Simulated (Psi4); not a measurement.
# C4H9Cl (1-chlorobutane): wB97X-V/6-31G(d) (spherical functions)

Aim: the energy change on altering one bond length of C4H9Cl (1-chlorobutane) at wB97X-V/6-31G* (spherical functions), from 2 runs. 

The calculation is run with Psi4 1.11.

**1. The structure to begin with**

The species is C4H9Cl (14 atoms), meant as a singlet with charge 0. SMILES: `CCCCCl`. The shape is that of a PBE0-D4/def2-TZVP optimisation. This is one conformer, not always the lowest.

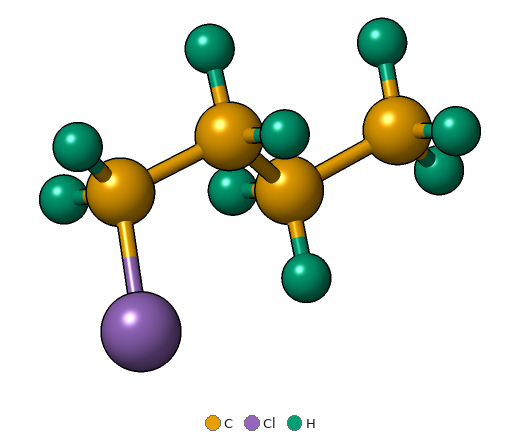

Viewed from a chosen angle; carbon amber, chlorine purple, hydrogen teal.

**2. A single-point energy at wB97X-V/6-31G(d) (spherical functions)**

c4h9cl.xyz reads:

```xyz
14
C4H9Cl
C     -1.524400     0.759500     0.972100
C     -0.619100     0.408500    -0.195200
C      0.553200    -0.463500     0.220100
C      1.473800    -0.851500    -0.912800
Cl     2.323200     0.561500    -1.610000
H     -1.939800    -0.138700     1.438100
H     -0.976300     1.307300     1.743600
H     -2.360800     1.385100     0.653500
H     -0.238300     1.323100    -0.658700
H     -1.195700    -0.111200    -0.969500
H      1.135500     0.036600     1.001100
H      0.177600    -1.396000     0.661200
H      0.925600    -1.313600    -1.734800
H      2.252500    -1.536300    -0.579900
```

run.py reads:

```python
import numpy as np
from ase.calculators.psi4 import Psi4
from ase.io import read

mol = read('c4h9cl.xyz')
calc = Psi4(atoms=mol, method='wb97x-v', basis='6-31G*', memory='1600MB', num_threads=1, charge=0, multiplicity=1, label='psi4-calc')
calc.psi4.set_options({'puream': True, 'e_convergence': 1e-09, 'd_convergence': 1e-08, 'scf_type': 'pk', 'dft_radial_points': 99, 'dft_spherical_points': 590})
mol.calc = calc

print(f'energy: {mol.get_potential_energy():.6f} eV')
```

Started as:

```bash
$ python run.py
```

psi4-calc.dat:

```text
[...]
  Running in c1 symmetry.
[...]
  Nuclear repulsion =  225.422265171395651
[...]
  Multiplicity = 1
[...]
  Nalpha       = 25
  Nbeta        = 25
[...]
    Number of basis functions: 92
[...]
   @RKS iter   1:  -617.78173905614005   -5.08351e-01   5.31746e-03 ADIIS/DIIS
[...]
   @RKS iter  11:  -617.91907387590686   -8.18545e-12   6.43372e-09 DIIS
[...]
    Orbital Energies [Eh]
    ---------------------
    Doubly Occupied:
       1A   -101.495604     2A    -10.333294     3A    -10.283453
       4A    -10.272710     5A    -10.263898     6A     -9.539034
       7A     -7.295082     8A     -7.284937     9A     -7.284796
      10A     -0.993492    11A     -0.922654    12A     -0.847615
      13A     -0.757448    14A     -0.705483    15A     -0.596435
      16A     -0.574271    17A     -0.552917    18A     -0.531691
      19A     -0.496347    20A     -0.471972    21A     -0.455682
      22A     -0.441452    23A     -0.432560    24A     -0.393536
      25A     -0.390298
[...]
  @RKS Final Energy:  -617.91907387590686
   => Energetics <=
    Nuclear Repulsion Energy =            225.4222651713956509
    One-Electron Energy =               -1293.7634050077554093
    Two-Electron Energy =                 488.5309717176829736
    DFT Exchange-Correlation Energy =     -38.3052398916546295
    Empirical Dispersion Energy =           0.0000000000000000
    VV10 Nonlocal Energy =                  0.1963341344246596
    Total Energy =                       -617.9190738759068608
[...]
 Multipole Moments:
 ------------------------------------------------------------------------------------
     Multipole            Electronic (a.u.)      Nuclear  (a.u.)        Total (a.u.)
 ------------------------------------------------------------------------------------
 L = 1.  Multiply by 2.5417464519 to convert [e a0] to [Debye]
 Dipole X            :         10.0686788          -10.5497693           -0.4810905
 Dipole Y            :          1.7685325           -2.3539118           -0.5853793
 Dipole Z            :         -6.9346415            7.3216553            0.3870138
 Magnitude           :                                                    0.8508212
[...]
```

The script printed:

```text
energy: -16814.434451 eV
```

Run time: 12 min. Hardware: 1 thread of AMD EPYC, shared host; peak memory 1 GiB.

**3. The distorted shape**

calc.py reads:

```python
import psi4

psi4.set_memory('1600 MB')
psi4.set_num_threads(1)
psi4.core.set_output_file('c4h9cl.out', False)

molecule = psi4.geometry("""
0 1
C     -1.399775     1.028971     0.832294
C     -0.494475     0.677971    -0.335006
C      0.677825    -0.194029     0.080294
C      1.598425    -0.582029    -1.052606
Cl     2.447825     0.830971    -1.749806
H     -1.939800    -0.138700     1.438100
H     -0.851675     1.576771     1.603794
H     -2.236175     1.654571     0.513694
H     -0.113675     1.592571    -0.798506
H     -1.071075     0.158271    -1.109306
H      1.260125     0.306071     0.861294
H      0.302225    -1.126529     0.521394
H      1.050225    -1.044129    -1.874606
H      2.377125    -1.266829    -0.719706
units angstrom
symmetry c1
no_reorient
no_com
""")

options = {'basis': '6-31G*', 'puream': True, 'e_convergence': 1e-09, 'd_convergence': 1e-08, 'scf_type': 'pk', 'dft_radial_points': 99, 'dft_spherical_points': 590}
psi4.set_options(options)

e = psi4.energy("wb97x-v", molecule=molecule)
print(f'total energy {e:.8f} hartree = {e * 27.211386:.5f} eV')
```

Started as:

```bash
$ python calc.py
```

c4h9cl.out:

```text
[...]
  Running in c1 symmetry.
[...]
  Nuclear repulsion =  224.315983995255266
[...]
  Multiplicity = 1
[...]
  Nalpha       = 25
  Nbeta        = 25
[...]
    Number of basis functions: 92
[...]
   @RKS iter   1:  -617.74085098034868   -6.20339e-01   5.28264e-03 ADIIS/DIIS
[...]
   @RKS iter  11:  -617.88230146004457   -4.88853e-12   8.83059e-09 DIIS
[...]
    Orbital Energies [Eh]
    ---------------------
    Doubly Occupied:
       1A   -101.496731     2A    -10.334241     3A    -10.297265
       4A    -10.284429     5A    -10.277319     6A     -9.540177
       7A     -7.296213     8A     -7.286084     9A     -7.285943
      10A     -0.994696    11A     -0.922766    12A     -0.844915
      13A     -0.752463    14A     -0.703749    15A     -0.594873
      16A     -0.575839    17A     -0.555996    18A     -0.522311
      19A     -0.497050    20A     -0.462347    21A     -0.455911
      22A     -0.442274    23A     -0.420349    24A     -0.394551
      25A     -0.390415
[...]
  @RKS Final Energy:  -617.88230146004457
   => Energetics <=
    Nuclear Repulsion Energy =            224.3159839952552659
    One-Electron Energy =               -1291.4984284104375547
    Two-Electron Energy =                 487.3374130475866650
    DFT Exchange-Correlation Energy =     -38.2334241198874523
    Empirical Dispersion Energy =           0.0000000000000000
    VV10 Nonlocal Energy =                  0.1961540274385757
    Total Energy =                       -617.8823014600445731
[...]
 Multipole Moments:
 ------------------------------------------------------------------------------------
     Multipole            Electronic (a.u.)      Nuclear  (a.u.)        Total (a.u.)
 ------------------------------------------------------------------------------------
 L = 1.  Multiply by 2.5417464519 to convert [e a0] to [Debye]
 Dipole X            :        -81.0650080           80.6579046           -0.4071033
 Dipole Y            :        -40.9686290           40.4852639           -0.4833652
 Dipole Z            :         61.0817442          -60.7749037            0.3068405
 Magnitude           :                                                    0.7025141
[...]
```

On the terminal:

```text
total energy -617.88230146 hartree = -16813.43381 eV
```

Wall time 12 min (1 thread of AMD EPYC, shared host); peak memory 1.1 GiB.

**4. Results**

Level: wB97X-V/6-31G* (spherical functions).

```
                                                         quantity          value
                                        first shape: total energy  -617.91907 Eh
                                       first shape: dipole moment         2.16 D
                                         first shape: HOMO energy      -10.62 eV
                                         first shape: LUMO energy        3.70 eV
                                       first shape: HOMO–LUMO gap       14.32 eV
                                    distorted shape: total energy  -617.88230 Eh
                                   distorted shape: dipole moment         1.79 D
                                     distorted shape: HOMO energy      -10.62 eV
                                     distorted shape: LUMO energy        3.67 eV
                                   distorted shape: HOMO–LUMO gap       14.29 eV
energy change with the C1–H6 bond stretched from 1.094 to 1.422 Å       1.001 eV
```

What this shows: With the C1–H6 bond stretched from 1.094 to 1.422 Å the energy rises by 1.00 eV (23 kcal/mol). The first shape isn't relaxed at this level, so the change isn't measured from a minimum.
